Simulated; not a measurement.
# Calculations on WH2OCl3F2

Part 1: Relaxation

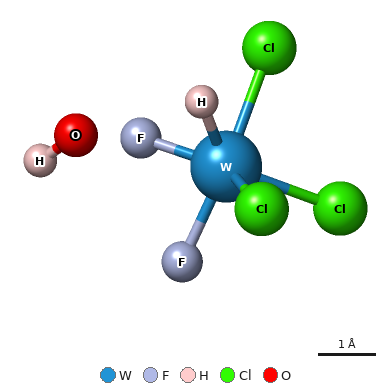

Starting structure of WH$_{2}$OCl$_{3}$F$_{2}$ (multiplicity 2). The picture is a ball-and-stick view, seen at a tilt.

The run was meant to prepare an end point of a later path (reaction) calculation, from a guessed geometry; whether the relaxed structure still is that end point isn't judged here.

Theory: UKS PBE/def2-SVP.

Input file:
```yaml
crystal:
  periodic: [false, false, false]
  atoms:
    - { symbol: W, position_ang: [-0.171516, 0.03207, 0.174352] }
    - { symbol: F, position_ang: [-0.813082, 1.071878, 1.599998] }
    - { symbol: H, position_ang: [1.266153, -0.113374, 1.033653] }
    - { symbol: Cl, position_ang: [1.188424, 1.908651, -0.195378] }
    - { symbol: F, position_ang: [-1.801991, -0.863762, 0.5071] }
    - { symbol: Cl, position_ang: [0.734296, -2.037749, -0.278691] }
    - { symbol: Cl, position_ang: [-0.667714, 0.223067, -2.078173] }
    - { symbol: O, position_ang: [0.251436, -0.593541, 3.063724] }
    - { symbol: H, position_ang: [-0.630406, -0.428342, 3.480516] }
magnetization:
  spin_polarized: true
  initial_magnetization: 1
basis:
  gaussian: { orbitals: def2-SVP }
hamiltonian:
  xc: pbe
relax:
  f_tol: 0.03
  max_steps: 50
```

Run as
```bash
dft run input.yaml --threads 4 --pin off --max-ram 5120MiB --backend cpu --events-out ev --progress --plain --runs-dir out
```

Question: What does the optimiser find from here?

Answer: H3 moves most after the best rigid fit: 1.33 Å. Largest moves by element: H 1.33 Å, O 0.82 Å, Cl 0.72 Å, F 0.56 Å, W 0.21 Å. Near-neighbour distances that change, for instance: H3–O8 2.320 → 0.984 Å, W1–H3 1.681 → 2.715 Å, W1–O8 2.986 → 2.291 Å, W1–H9 3.369 → 2.793 Å. New bonds form, among them: H3–O8 (2.32 → 0.98 Å), W1–O8 (2.99 → 2.29 Å). Bonds break, among them: W1–H3 (1.68 → 2.72 Å). Bond angles that change, for instance: F2–W1–Cl7 128.3° → 101.6°, Cl4–W1–Cl6 117.4° → 93.5°, F2–W1–Cl6 141.4° → 158.7°. The energy falls by 90.3 kcal/mol in 19 accepted moves (20 points after the start). Largest force component: 0.32 eV/Å at the start, 0.027 eV/Å at the end. The line search rejected the trial step at point 15 of the run, counted from 0. Cost: 2.3 min on 4 threads of Arm Neoverse V1 (shared host), peak memory 0.4 GiB.

History of the run:

| step | E − E(0), kcal/mol | largest force component, eV/Å | note |
| --- | --- | --- | --- |
| 0 | 0.00 | 0.3249 |  |
| 1 | -4.34 | 0.6344 |  |
| 2 | -12.36 | 0.9666 |  |
| 3 | -24.21 | 0.9856 |  |
| 4 | -34.74 | 1.1665 |  |
| 5 | -37.31 | 1.6016 |  |
| 6 | -39.62 | 0.6289 |  |
| 7 | -42.74 | 0.7147 |  |
| 8 | -49.37 | 1.4627 |  |
| 9 | -65.08 | 2.1814 |  |
| 10 | -80.57 | 1.6962 |  |
| 11 | -86.62 | 1.1480 |  |
| 12 | -88.82 | 0.3343 |  |
| 13 | -89.36 | 1.1491 |  |
| 14 | -89.51 | 0.3207 |  |
| 15 | -88.49 | 1.0966 | rejected |
| 16 | -90.00 | 0.3760 |  |
| 17 | -90.26 | 0.1313 |  |
| 18 | -90.32 | 0.0872 |  |
| 19 | -90.34 | 0.0442 |  |
| 20 | -90.34 | 0.0267 |  |

The structure at the end:

```xyz
9

W    -0.3484   -0.0708    0.1561
F    -1.1833    1.2413    1.2180
H     1.2429    0.0206    2.3543
Cl    1.5366    1.3496    0.0908
F    -1.8850   -1.1423    0.5601
Cl    0.8697   -1.9408   -0.3586
Cl   -1.1139    0.4639   -1.9166
O     0.4300   -0.5266    2.2615
H    -0.1929   -0.1959    2.9415
```

The end point in the same view:

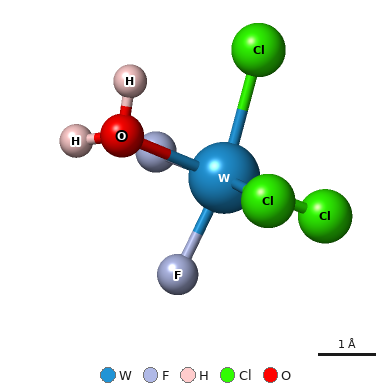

Limits of the set-up: the start holds two separate molecules, 2.3 Å apart at their closest, whose relative position is a soft coordinate and is computed without a dispersion correction.

Part 2: Relaxation

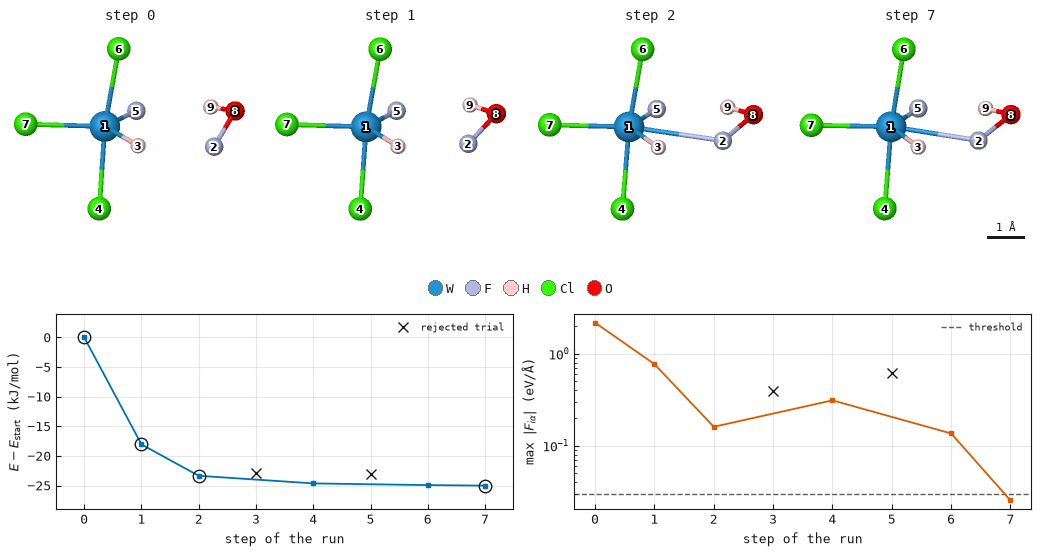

Frames of a relaxation of WH₂OCl₃F₂ (multiplicity 2), marked on the history of the run. The picture is a ball-and-stick view, seen at a tilt.

The run was meant to prepare an end point of a later path (reaction) calculation, from a guessed geometry; whether the relaxed structure still is that end point isn't judged here.

Level of theory: UKS PBE/def2-SVP.

Input
```yaml
crystal:
  periodic: [false, false, false]
  atoms:
    - { symbol: W, position_ang: [-0.117705, -0.034419, -0.240485] }
    - { symbol: F, position_ang: [0.62897, 0.297573, 2.692971] }
    - { symbol: H, position_ang: [1.465806, 0.077238, 0.308984] }
    - { symbol: Cl, position_ang: [-0.092071, 2.288229, -0.214892] }
    - { symbol: F, position_ang: [-1.516295, -0.119562, 0.998797] }
    - { symbol: Cl, position_ang: [0.233771, -2.329387, -0.121] }
    - { symbol: Cl, position_ang: [-0.058211, -0.083617, -2.498495] }
    - { symbol: O, position_ang: [-0.161828, -0.510398, 3.419654] }
    - { symbol: H, position_ang: [-1.026837, -0.386757, 2.961565] }
magnetization:
  spin_polarized: true
  initial_magnetization: 1
basis:
  gaussian: { orbitals: def2-SVP }
hamiltonian:
  xc: pbe
relax:
  f_tol: 0.03
  max_steps: 50
output:
  orbitals: {}
```

Launched with:
```bash
dft run input.yaml --threads 4 --pin off --max-ram 5120MiB --backend cpu --events-out ev --progress --plain --runs-dir out
```

Q: What happens along the run?

A: After 5 accepted moves (7 points after the start) the energy has fallen by 25.0 kJ/mol. Largest force component: 2.2 eV/Å at the start, 0.025 eV/Å at the end. The line search rejected the trial steps at points 3, 5 of the run, counted from 0. The largest move after the best rigid fit is that of F2, 0.49 Å. Largest moves by element: F 0.49 Å, Cl 0.18 Å, W 0.17 Å, O 0.16 Å, H 0.15 Å. Near-neighbour distances that change, for instance: W1–F2 3.045 → 2.422 Å, W1–O8 3.691 → 3.418 Å, F2–O8 1.344 → 1.479 Å, W1–F5 1.871 → 1.895 Å. New bonds form, among them: W1–F2 (3.05 → 2.42 Å). Bond angles that change, for instance: H3–W1–F5 119.4° → 130.8°, F5–W1–Cl7 132.9° → 127.0°, H3–W1–Cl7 107.7° → 102.2°. From step 0 to 1: F2 moves most (0.19 Å), energy −18.1 kJ/mol. From step 1 to 2: F2 moves most (0.19 Å), energy −5.29 kJ/mol. From step 2 to 7: F2 moves most (0.12 Å), energy −1.66 kJ/mol.

Part 3: Path

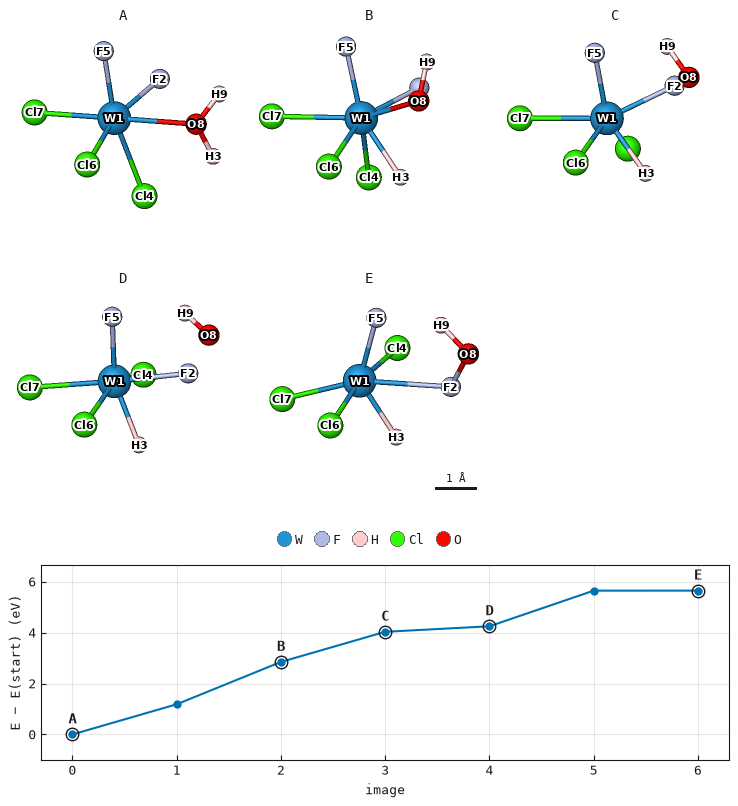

NEB run on WH₂OCl₃F₂ (multiplicity 2). Images are numbered from 0 (start) to 6 (end). Frames A to E are images 0, 2, 3, 4, 6. A ball-and-stick model, seen at a tilt.

Level of theory: UKS PBE/def2-SVP. Run with 5 movable images; climbing image; force threshold 0.05 eV/Å; iteration limit 53; starting path through a guess of the saddle point.

Read off the barrier and say what moves.

Answer. Breaking: H3–O8 (0.98 → 3.55 Å), W1–O8 (2.29 → 3.42 Å). Forming: F2–O8 (2.61 → 1.48 Å), W1–H3 (2.72 → 1.70 Å). No barrier shows: the energy is highest at the end, and the end lies 5.65 eV above the start. The band converged in 31 iterations. The largest component of the band force went from 15 to 0.045 eV/Å.

The run took 19 min on 4 threads of Arm Neoverse V1, with other jobs on the host, peak memory 0.45 GiB.
